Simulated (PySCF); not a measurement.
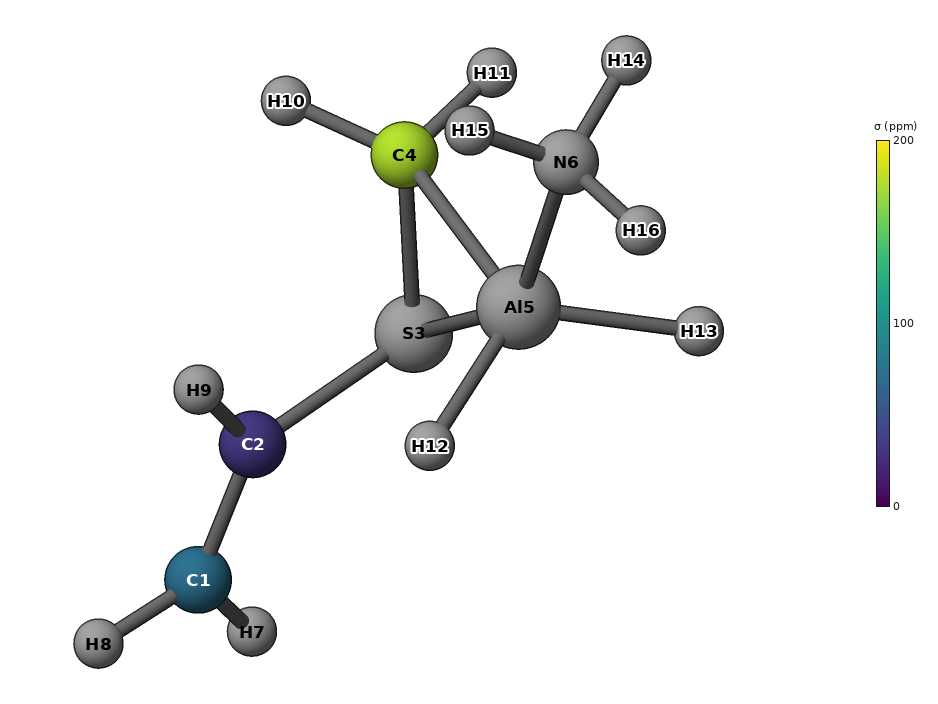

Atoms are coloured by their isotropic NMR shieldings (C only, the others grey). Computed geometry: GFN2-xTB optimisation. No frequency run is at hand to confirm it as a minimum. Method: GIAO PBE0/pcSseg-1 NMR shielding, non-relativistic, gas phase (PySCF 2.14.0).

Give the isotropic NMR shieldings of the C atoms atom by atom.

| atom | σ (ppm) |
| --- | --- |
| C1 | 73.2 |
| C2 | 34.3 |
| C4 | 176.2 |

The geometry is semi-empirical. Around Al such bond lengths and angles can be off by a tenth of an ångström or more and by several degrees, and values that hang on the shape move with them.

Time and hardware: the PBE0/pcSseg-1 NMR shielding run behind this (16 atoms in its input) took 31 s on one thread of Arm Neoverse V2, with a peak memory of 0.74 GiB. The host was shared with other jobs, which can slow a run.
